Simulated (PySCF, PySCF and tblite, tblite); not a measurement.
# C8H8S: telling isomers apart by computed NMR, part 3 of 4

PySCF and tblite. Atoms count from 0.

### 12 Shieldings, isomer D, conformer 1: PBE0/pcSseg-1

Job settings and geometry (Å):

```
{"job": {"xc": "PBE0", "basis": "pcSseg-1", "kind": "nmr", "pop": false}, "charge": 0, "multiplicity": 1}
C      2.836582    -0.531922     0.544257
C      1.901329     0.197311    -0.050271
C      0.463429    -0.026666     0.035395
C     -0.070537    -1.276422     0.346289
C     -1.434616    -1.480678     0.415544
C     -2.302803    -0.429583     0.169257
C     -1.801124     0.819380    -0.144825
C     -0.430675     1.023896    -0.216291
S      0.206705     2.630890    -0.603202
H      3.881609    -0.301015     0.431367
H      2.601915    -1.373102     1.174541
H      2.196357     1.055077    -0.642738
H      0.602616    -2.101931     0.518880
H     -1.823012    -2.459033     0.655528
H     -3.371015    -0.578914     0.217361
H     -2.479845     1.638519    -0.338747
H     -0.983912     3.206223    -0.768955
```

The program printed:

```text
coarse grid: 15272 points
cycle   1  E = -707.1630650541  dE =  1.566e+00  |g| = 3.884e-01  |ddm| = 4.250e+00
cycle   2  E = -707.1615286700  dE =  1.536e-03  |g| = 4.116e-01  |ddm| = 9.978e-01
cycle   3  E = -707.2053008286  dE = -4.377e-02  |g| = 8.490e-02  |ddm| = 4.878e-01
cycle   4  E = -707.2069481277  dE = -1.647e-03  |g| = 4.117e-02  |ddm| = 1.436e-01
cycle   5  E = -707.2073888616  dE = -4.407e-04  |g| = 1.080e-02  |ddm| = 5.918e-02
cycle   6  E = -707.2074186694  dE = -2.981e-05  |g| = 2.761e-03  |ddm| = 1.664e-02
cycle   7  E = -707.2074200533  dE = -1.384e-06  |g| = 1.386e-03  |ddm| = 3.551e-03
final grid: 144392 points
cycle   8  E = -707.2636593325  dE = -3.532e-05  |g| = 9.075e-03  |ddm| = 5.515e-02
cycle   9  E = -707.2636488595  dE =  1.047e-05  |g| = 1.097e-02  |ddm| = 2.440e-02
cycle  10  E = -707.2636808294  dE = -3.197e-05  |g| = 1.305e-03  |ddm| = 1.447e-02
cycle  11  E = -707.2636812661  dE = -4.366e-07  |g| = 3.665e-04  |ddm| = 1.735e-03
cycle  12  E = -707.2636813030  dE = -3.691e-08  |g| = 9.999e-05  |ddm| = 5.706e-04
cycle  13  E = -707.2636813055  dE = -2.493e-09  |g| = 2.610e-05  |ddm| = 1.233e-04
cycle  14  E = -707.2636813056  dE = -1.546e-10  |g| = 9.011e-06  |ddm| = 3.454e-05
converged SCF energy = -707.2636813056

GIAO shielding tensors (ppm)
atom      isotropic    diamagn.    paramagn.     s11        s22        s33       span
  0 C       65.992     254.552    -188.560    -41.444     69.135    170.286    211.731
  1 C       45.006     253.167    -208.161    -73.553     54.619    153.952    227.505
  2 C       48.877     255.110    -206.233    -40.118     16.374    170.375    210.493
  3 C       56.238     252.205    -195.967    -48.666     41.465    175.914    224.581
  4 C       56.969     254.087    -197.119    -50.480     44.805    176.581    227.061
  5 C       52.887     254.529    -201.643    -56.109     40.769    174.001    230.110
  6 C       53.296     253.185    -199.889    -47.133     60.430    146.591    193.725
  7 C       44.973     261.946    -216.973    -39.813     28.940    145.792    185.605
  8 S      509.094    1056.020    -546.926    342.764    398.313    786.204    443.440
  9 H       26.083      27.745      -1.662     23.890     24.456     29.903      6.013
 10 H       25.657      32.489      -6.832     22.520     24.258     30.193      7.673
 11 H       24.620      30.986      -6.366     20.420     21.736     31.703     11.283
 12 H       23.933      33.840      -9.907     19.767     23.695     28.337      8.570
 13 H       24.436      30.695      -6.260     21.128     25.228     26.951      5.822
 14 H       24.424      30.131      -5.707     21.208     24.983     27.082      5.874
 15 H       24.450      32.887      -8.437     19.971     23.817     29.562      9.591
 16 H       28.129      30.578      -2.449     21.099     27.131     36.158     15.059
```

It took 26 s on 1 thread of Intel Xeon 6975P-C, shared host.

Key values: HOMO -6.32 eV, LUMO -1.14 eV; dipole 1.16 D.

### 13 Shieldings, isomer D, conformer 2: PBE0/pcSseg-1

Job settings and geometry (Å):

```
{"job": {"xc": "PBE0", "basis": "pcSseg-1", "kind": "nmr", "pop": false}, "charge": 0, "multiplicity": 1}
C      2.588594    -0.963853     0.048089
C      1.777641     0.008209    -0.344844
C      0.327186     0.010471    -0.151454
C     -0.400705    -1.169838    -0.296734
C     -1.777054    -1.189504    -0.184316
C     -2.464848    -0.015120     0.077107
C     -1.766313     1.164493     0.243766
C     -0.382024     1.181292     0.139150
S      0.414855     2.742941     0.415750
H      3.647854    -0.928098    -0.140913
H      2.226852    -1.824368     0.585900
H      2.184280     0.868019    -0.865211
H      0.133938    -2.078528    -0.530075
H     -2.314597    -2.117379    -0.309411
H     -3.541280    -0.017690     0.157784
H     -2.285216     2.085856     0.462190
H      1.623838     2.255128     0.683313
```

The program printed:

```text
coarse grid: 15272 points
cycle   1  E = -707.1640624322  dE =  1.555e+00  |g| = 3.842e-01  |ddm| = 4.223e+00
cycle   2  E = -707.1620722193  dE =  1.990e-03  |g| = 4.103e-01  |ddm| = 9.811e-01
cycle   3  E = -707.2047165355  dE = -4.264e-02  |g| = 9.023e-02  |ddm| = 4.968e-01
cycle   4  E = -707.2066314776  dE = -1.915e-03  |g| = 4.093e-02  |ddm| = 1.495e-01
cycle   5  E = -707.2070630530  dE = -4.316e-04  |g| = 1.104e-02  |ddm| = 6.272e-02
cycle   6  E = -707.2070953222  dE = -3.227e-05  |g| = 2.109e-03  |ddm| = 1.742e-02
cycle   7  E = -707.2070960493  dE = -7.272e-07  |g| = 1.063e-03  |ddm| = 2.964e-03
final grid: 144392 points
cycle   8  E = -707.2635669802  dE = -3.869e-05  |g| = 8.846e-03  |ddm| = 5.507e-02
cycle   9  E = -707.2635581862  dE =  8.794e-06  |g| = 1.051e-02  |ddm| = 2.438e-02
cycle  10  E = -707.2635875842  dE = -2.940e-05  |g| = 1.198e-03  |ddm| = 1.461e-02
cycle  11  E = -707.2635879208  dE = -3.367e-07  |g| = 3.862e-04  |ddm| = 1.669e-03
cycle  12  E = -707.2635879607  dE = -3.988e-08  |g| = 1.138e-04  |ddm| = 5.731e-04
cycle  13  E = -707.2635879640  dE = -3.349e-09  |g| = 3.232e-05  |ddm| = 1.502e-04
cycle  14  E = -707.2635879643  dE = -2.117e-10  |g| = 1.544e-05  |ddm| = 5.236e-05
converged SCF energy = -707.2635879643

GIAO shielding tensors (ppm)
atom      isotropic    diamagn.    paramagn.     s11        s22        s33       span
  0 C       62.023     255.434    -193.411    -44.487     64.674    165.883    210.370
  1 C       42.491     254.842    -212.351    -79.629     52.758    154.345    233.974
  2 C       46.150     257.876    -211.726    -42.852     16.652    164.651    207.503
  3 C       53.116     251.714    -198.598    -50.505     42.654    167.200    217.705
  4 C       56.715     254.050    -197.336    -50.663     43.799    177.008    227.671
  5 C       53.050     254.351    -201.301    -56.487     39.843    175.794    232.281
  6 C       53.956     250.695    -196.739    -50.834     47.728    164.974    215.808
  7 C       46.487     260.420    -213.933    -41.262     31.199    149.524    190.786
  8 S      537.086    1055.593    -518.508    364.332    508.012    738.913    374.581
  9 H       26.041      28.502      -2.461     23.619     24.743     29.760      6.141
 10 H       25.778      32.702      -6.924     21.989     24.945     30.400      8.411
 11 H       24.629      31.857      -7.228     21.459     22.516     29.913      8.454
 12 H       24.058      33.658      -9.600     19.848     23.607     28.719      8.870
 13 H       24.367      30.673      -6.306     20.981     25.156     26.963      5.982
 14 H       24.228      29.819      -5.591     20.890     24.982     26.812      5.921
 15 H       24.165      31.252      -7.088     19.694     23.376     29.423      9.729
 16 H       27.974      30.060      -2.086     19.425     28.592     35.905     16.480
```

Run time: 28 s. Hardware: 1 thread of Intel Xeon 6975P-C, shared host.

In short: HOMO -6.40 eV, LUMO -1.11 eV; dipole 1.27 D.

### 14 Boltzmann average, isomer D: properties at PBE0/pcSseg-1

Job settings and geometry (Å):

```
{"job": {"study": "conf", "smiles": "C=Cc1ccccc1S", "search": {"seed": 2458, "n_embed": 150, "ff_keep": 22, "window": 2.5, "nmax": 4, "temps": [250, 298.15, 350], "t_ref": 298.15, "order": 0.001}, "level": {"nmr": {"xc": "PBE0", "basis": "pcSseg-1"}}, "kind": "conf"}, "charge": 0, "multiplicity": 1}
C      2.588594    -0.963853     0.048089
C      1.777641     0.008209    -0.344844
C      0.327186     0.010471    -0.151454
C     -0.400705    -1.169838    -0.296734
C     -1.777054    -1.189504    -0.184316
C     -2.464848    -0.015120     0.077107
C     -1.766313     1.164493     0.243766
C     -0.382024     1.181292     0.139150
S      0.414855     2.742941     0.415750
H      3.647854    -0.928098    -0.140913
H      2.226852    -1.824368     0.585900
H      2.184280     0.868019    -0.865211
H      0.133938    -2.078528    -0.530075
H     -2.314597    -2.117379    -0.309411
H     -3.541280    -0.017690     0.157784
H     -2.285216     2.085856     0.462190
H      1.623838     2.255128     0.683313
```

The program printed:

```text
conformer  sym    E(xTB)   E(DFT)   G(298.15 K)  weight  dipole/D
    1     C1      0.000    0.040    0.163   0.4316    1.163
    2     C1      1.377    0.000    0.000   0.5684    1.272

mean shielding (ppm) by class
class atoms           250 K   298.15 K      350 K
  0 C  0             63.713     63.737     63.754
  1 C  1             43.562     43.577     43.588
  2 C  2             47.311     47.327      47.34
  3 C  3             54.445     54.464     54.478
  4 C  4             56.823     56.824     56.825
  5 C  5              52.98     52.979     52.979
  6 C  6             53.675     53.671     53.668
  7 C  7             45.843     45.834     45.827
  8 S  8            525.168    525.004    524.878
  9 H  9             26.059     26.059     26.059
 10 H  10            25.727     25.726     25.725
 11 H  11            24.625     24.625     24.625
 12 H  12            24.005     24.004     24.003
 13 H  13            24.396     24.397     24.397
 14 H  14            24.312     24.313     24.314
 15 H  15            24.286     24.288     24.289
 16 H  16             28.04     28.041     28.042
```

The search (ETKDG, MMFF94s, GFN2-xTB) embedded 150 structures, kept 2 distinct ones after the force field and 2 after xTB; 2 were carried on (window 2.5 kcal/mol at the search's own energies). Energies: PBE0/pcSseg-1 with D3(BJ).

The conformers at 298 K:

```
no.  group  mirror pair  ΔE xTB  ΔE DFT    ΔG  weight (%)  μ (D)  C0–C1–C2–C3 (°)  C2–C7–S8–H16 (°)     A, B, C (GHz)
  1     C1          yes    0.00    0.04  0.16        43.2   1.16              -24               179  1.65, 1.51, 0.79
  2     C1          yes    1.38    0.00  0.00        56.8   1.27              -39               -19  1.65, 1.51, 0.80
```

Energies in kcal/mol. ΔG holds xTB vibrations and rotation, symmetry numbers and mirror pairs.

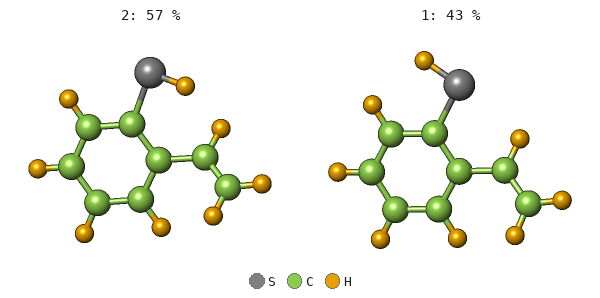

Conformers, most populated first.

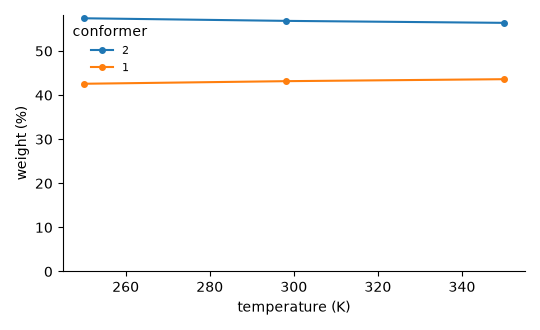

Weights against temperature.

Other ways of weighting, at the same temperature:

```
                      scheme    2   1  mean μ (D)
             DFT free energy   57  43        1.23
DFT energy, symmetry counted   52  48        1.22
            DFT energy alone   52  48        1.22
xTB energy, symmetry counted    9  91        1.17
             xTB free energy   11  89        1.18
       lowest conformer only  100   0        1.27
               equal weights   50  50        1.22
```

Shifts against references run at the same level (³³S CS2 504, ¹H TMS 31.72, ¹³C TMS 186.9 ppm of shielding), by class of atoms, at 298 K:

```
atoms                         environment  no. 2  no. 1  average
   C1                           alkene CH  144.4  141.9    143.3
   C7      aromatic carbon bearing sulfur  140.4  142.0    141.1
   C2         substituted aromatic carbon  140.8  138.0    139.6
   C5                         aromatic CH  133.9  134.0    133.9
   C6                         aromatic CH  133.0  133.6    133.3
   C3                         aromatic CH  133.8  130.7    132.5
   C4                         aromatic CH  130.2  130.0    130.1
   C0                terminal =CH2 carbon  124.9  120.9    123.2
  H12          hydrogen on an aromatic CH   7.66   7.78     7.71
  H15          hydrogen on an aromatic CH   7.55   7.27     7.43
  H14          hydrogen on an aromatic CH   7.49   7.29     7.40
  H13          hydrogen on an aromatic CH   7.35   7.28     7.32
  H11            hydrogen on an alkene CH   7.09   7.10     7.09
  H10  hydrogen on a terminal =CH2 carbon   5.94   6.06     5.99
   H9  hydrogen on a terminal =CH2 carbon   5.68   5.63     5.66
  H16          hydrogen on a thiol sulfur   3.74   3.59     3.68
   S8                        thiol sulfur    -33     -5      -21
```

Effective distances for nuclear Overhauser effects, ⟨r⁻⁶⟩^(−1/6) over all pairs of two classes (Å): H9···H10 1.83; H10···H12 2.31; H11···H16 2.36; H9···H11 2.42; H12···H13 2.46; H14···H15 2.46; H13···H14 2.48; H15···H16 2.52.

### 15 GFN2-xTB relaxation, isomer E, conformer 1

Job settings and geometry (Å):

```
{"job": {"xc": "GFN2-xTB", "basis": "xTB", "kind": "relax"}, "charge": 0, "multiplicity": 1}
C     -2.605400     0.433500     0.401900
C     -1.586300     0.474500    -0.715500
S     -2.045200     0.951100    -2.245700
C     -0.180200     0.114700    -0.367700
C      0.579800    -0.717100    -1.193000
C      1.885700    -1.052600    -0.854900
C      2.445700    -0.566700     0.329100
C      1.699200     0.255200     1.177200
C      0.387500     0.586400     0.831100
H     -2.802600     1.451900     0.768700
H     -3.558800     0.008100     0.040400
H     -2.278900    -0.184100     1.241900
H      0.159900    -1.106400    -2.115200
H      2.483000    -1.691000    -1.510000
H      3.462900    -0.822800     0.602200
H      2.127300     0.631200     2.105600
H     -0.180400     1.246200     1.494000
```

The program printed:

```text
step      E/eV     max force
  0    -664.36573    1.459
  1    -664.41137    0.642
  2    -664.44165    0.666
  3    -664.45807    0.291
  4    -664.46387    0.181
  5    -664.46770    0.164
  6    -664.47156    0.172
  7    -664.47447    0.141
  8    -664.47683    0.153
  9    -664.47874    0.143
 10    -664.48035    0.101
 11    -664.48163    0.092
 12    -664.48267    0.073
 13    -664.48355    0.072
 14    -664.48443    0.091
 15    -664.48555    0.105
 16    -664.48707    0.109
 17    -664.48880    0.096
 18    -664.49027    0.081
 19    -664.49135    0.084
 20    -664.49243    0.085
 21    -664.49392    0.098
 22    -664.49568    0.105
 23    -664.49721    0.097
 24    -664.49846    0.089
 25    -664.49992    0.104
 26    -664.50211    0.154
 27    -664.50497    0.181
 28    -664.50773    0.123
 29    -664.50969    0.101
 30    -664.51117    0.102
 31    -664.51286    0.113
 32    -664.51485    0.146
 33    -664.51655    0.242
 34    -664.51897    0.136
 35    -664.52207    0.116
 36    -664.52556    0.132
 37    -664.52761    0.115
 38    -664.52980    0.109
 39    -664.53167    0.117
 40    -664.53378    0.103
 41    -664.53542    0.102
 42    -664.53618    0.116
 43    -664.53733    0.093
 44    -664.53811    0.073
 45    -664.53929    0.049
 46    -664.53974    0.051
 47    -664.54029    0.046
 48    -664.54064    0.045
 49    -664.54100    0.047
 50    -664.54129    0.046
 51    -664.54161    0.055
 52    -664.54195    0.050
 53    -664.54225    0.031
 54    -664.54225    0.031
 55    -664.54233    0.027
 56    -664.54247    0.028
 57    -664.54253    0.028
 58    -664.54262    0.031
 59    -664.54270    0.033
 60    -664.54278    0.028
 61    -664.54286    0.021
 62    -664.54292    0.020
 63    -664.54297    0.016
 64    -664.54303    0.019
 65    -664.54309    0.021
 66    -664.54318    0.022
 67    -664.54327    0.021
 68    -664.54335    0.028
 69    -664.54341    0.027
 70    -664.54348    0.021
 71    -664.54355    0.016
 72    -664.54360    0.015
 73    -664.54363    0.011
 74    -664.54365    0.011
 75    -664.54367    0.009
 76    -664.54369    0.011
 77    -664.54370    0.009
 78    -664.54371    0.008
 79    -664.54372    0.008
 80    -664.54373    0.006
 81    -664.54373    0.006
 82    -664.54374    0.006
 83    -664.54375    0.006
 84    -664.54375    0.007
 85    -664.54376    0.005
 86    -664.54376    0.006
 87    -664.54377    0.006
 88    -664.54377    0.006
 89    -664.54377    0.006
 90    -664.54378    0.007
 91    -664.54379    0.007
 92    -664.54379    0.007
 93    -664.54380    0.008
 94    -664.54381    0.008
 95    -664.54381    0.006
 96    -664.54382    0.006
 97    -664.54383    0.007
 98    -664.54383    0.008
 99    -664.54384    0.009
100    -664.54385    0.011
101    -664.54386    0.011
102    -664.54388    0.012
103    -664.54390    0.013
104    -664.54393    0.015
105    -664.54396    0.016
106    -664.54399    0.016
107    -664.54402    0.015
108    -664.54404    0.009
109    -664.54405    0.006
110    -664.54406    0.006
111    -664.54407    0.009
112    -664.54408    0.010
113    -664.54410    0.010
114    -664.54411    0.011
115    -664.54413    0.010
116    -664.54414    0.012
117    -664.54416    0.010
118    -664.54417    0.008
119    -664.54418    0.009
120    -664.54419    0.007
121    -664.54420    0.006
122    -664.54421    0.006
123    -664.54421    0.007
124    -664.54422    0.008
125    -664.54423    0.008
126    -664.54424    0.008
127    -664.54425    0.008
128    -664.54426    0.009
129    -664.54426    0.007
130    -664.54427    0.006
131    -664.54427    0.006
132    -664.54428    0.006
133    -664.54429    0.008
134    -664.54430    0.010
135    -664.54432    0.010
136    -664.54433    0.010
137    -664.54435    0.010
138    -664.54437    0.011
139    -664.54438    0.010
140    -664.54440    0.011
141    -664.54441    0.010
142    -664.54443    0.010
143    -664.54444    0.013
144    -664.54445    0.012
145    -664.54446    0.011
146    -664.54449    0.012
147    -664.54450    0.009
148    -664.54451    0.005
149    -664.54451    0.005
150    -664.54452    0.004
151    -664.54452    0.003
```

Relaxing gained 0.179 eV and moved the atoms by 0.49 Å on average (rms).

### 16 Shieldings, isomer E, conformer 1: PBE0/pcSseg-1

Job settings and geometry (Å):

```
{"job": {"xc": "PBE0", "basis": "pcSseg-1", "kind": "nmr", "pop": false}, "charge": 0, "multiplicity": 1}
C     -2.555838     0.721121     0.376778
C     -1.636317     0.131302    -0.641644
S     -2.241585    -0.280985    -2.107509
C     -0.233858    -0.061944    -0.310344
C      0.640175    -0.626058    -1.247732
C      1.972949    -0.818250    -0.951390
C      2.469702    -0.451357     0.289859
C      1.619671     0.109311     1.230118
C      0.284024     0.303609     0.938657
H     -2.224146     1.721054     0.657696
H     -3.562402     0.786708    -0.028511
H     -2.577725     0.104734     1.275778
H      0.250133    -0.910796    -2.213160
H      2.628934    -1.255211    -1.689376
H      3.513044    -0.601160     0.524445
H      2.001925     0.397100     2.198623
H     -0.355687     0.742855     1.687802
```

The program printed:

```text
coarse grid: 15272 points
cycle   1  E = -707.1693754854  dE =  1.522e+00  |g| = 4.081e-01  |ddm| = 4.309e+00
cycle   2  E = -707.1284745505  dE =  4.090e-02  |g| = 5.924e-01  |ddm| = 1.285e+00
cycle   3  E = -707.2129597943  dE = -8.449e-02  |g| = 1.646e-01  |ddm| = 8.756e-01
cycle   4  E = -707.2201145827  dE = -7.155e-03  |g| = 4.127e-02  |ddm| = 2.789e-01
cycle   5  E = -707.2205572092  dE = -4.426e-04  |g| = 1.340e-02  |ddm| = 8.471e-02
cycle   6  E = -707.2206013522  dE = -4.414e-05  |g| = 3.917e-03  |ddm| = 1.625e-02
cycle   7  E = -707.2206051667  dE = -3.814e-06  |g| = 1.369e-03  |ddm| = 5.569e-03
final grid: 144392 points
cycle   8  E = -707.2771328497  dE = -3.274e-05  |g| = 1.138e-02  |ddm| = 6.504e-02
cycle   9  E = -707.2770583284  dE =  7.452e-05  |g| = 1.936e-02  |ddm| = 4.121e-02
cycle  10  E = -707.2771663612  dE = -1.080e-04  |g| = 3.245e-03  |ddm| = 3.079e-02
cycle  11  E = -707.2771691202  dE = -2.759e-06  |g| = 5.446e-04  |ddm| = 4.229e-03
cycle  12  E = -707.2771691978  dE = -7.768e-08  |g| = 2.276e-04  |ddm| = 9.046e-04
cycle  13  E = -707.2771692114  dE = -1.360e-08  |g| = 5.693e-05  |ddm| = 3.059e-04
cycle  14  E = -707.2771692123  dE = -8.220e-10  |g| = 2.078e-05  |ddm| = 9.665e-05
converged SCF energy = -707.2771692123

GIAO shielding tensors (ppm)
atom      isotropic    diamagn.    paramagn.     s11        s22        s33       span
  0 C      147.420     248.027    -100.607    130.585    130.875    180.799     50.215
  1 C      -67.025     256.482    -323.506   -237.159   -103.268    139.353    376.512
  2 S     -478.148    1057.382   -1535.529  -1777.965   -310.470    653.992   2431.957
  3 C       44.857     258.309    -213.453    -44.022      8.583    170.009    214.030
  4 C       48.149     250.543    -202.395    -65.415     31.373    178.487    243.902
  5 C       52.839     253.738    -200.899    -57.217     39.084    176.650    233.867
  6 C       46.866     254.314    -207.448    -70.746     33.537    177.808    248.554
  7 C       53.850     253.310    -199.460    -56.455     41.099    176.907    233.362
  8 C       57.380     253.028    -195.648    -34.920     31.407    175.652    210.573
  9 H       28.388      29.283      -0.895     24.068     28.783     32.312      8.244
 10 H       28.097      28.391      -0.295     23.425     29.221     31.644      8.219
 11 H       28.392      29.337      -0.946     24.065     28.820     32.290      8.225
 12 H       22.408      32.341      -9.932     15.913     23.481     27.831     11.918
 13 H       23.974      29.910      -5.936     20.400     24.264     27.258      6.857
 14 H       23.871      29.598      -5.727     20.921     23.594     27.099      6.178
 15 H       24.050      30.441      -6.391     20.592     24.373     27.184      6.593
 16 H       23.554      33.912     -10.358     19.358     22.783     28.520      9.161
```

Run time: 28 s. Hardware: 1 thread of Intel Xeon 6975P-C, shared host.

In short: HOMO -6.28 eV, LUMO -2.56 eV; dipole 3.22 D.

(Part 3 of 4 ends here.)
